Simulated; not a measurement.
# W/AlN/Mo, plane by plane

A film of AlN between W and Mo, with empty space beyond the electrodes. The atoms were relaxed with PBE.

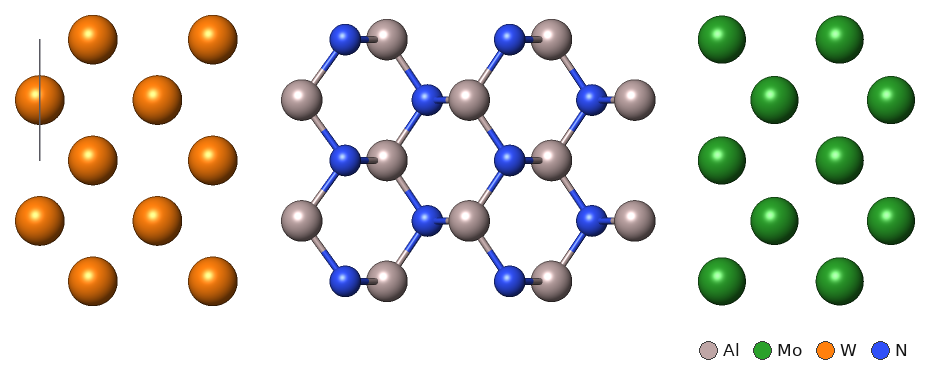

AlN has the zinc-blende structure here. Left to right the picture shows four planes of W, nine planes that each hold Al or N, and four planes of Mo. From its first to its last plane the AlN film measures 8.73 Å. Next to it the electrodes' nearest planes stand 2.33 Å away on the left and 2.28 Å on the right. To share one net in the plane, the materials are stretched (+) or compressed (−) along the interface: AlN by +1.9 % and Mo by +0.6 %.

| plane | atoms | distance to the next (Å) |
| --- | --- | --- |
| 1 | 1 W | 1.39 |
| 2 | 1 W | 1.69 |
| 3 | 1 W | 1.45 |
| 4 | 1 W | 2.33 |
| 5 | 1 Al | 1.14 |
| 6 | 1 N | 1.09 |
| 7 | 1 Al | 1.06 |
| 8 | 1 N | 1.10 |
| 9 | 1 Al | 1.06 |
| 10 | 1 N | 1.09 |
| 11 | 1 Al | 1.06 |
| 12 | 1 N | 1.13 |
| 13 | 1 Al | 2.28 |
| 14 | 1 Mo | 1.38 |
| 15 | 1 Mo | 1.71 |
| 16 | 1 Mo | 1.34 |
| 17 | 1 Mo |  |

Cost of the run (relaxation of atoms, PBE, Al5Mo4W4N4, 17 atoms, k-mesh 8×8×1, cutoff 420 eV): 1.9 min of wall time on 4 threads of Arm Neoverse V1, shared host.
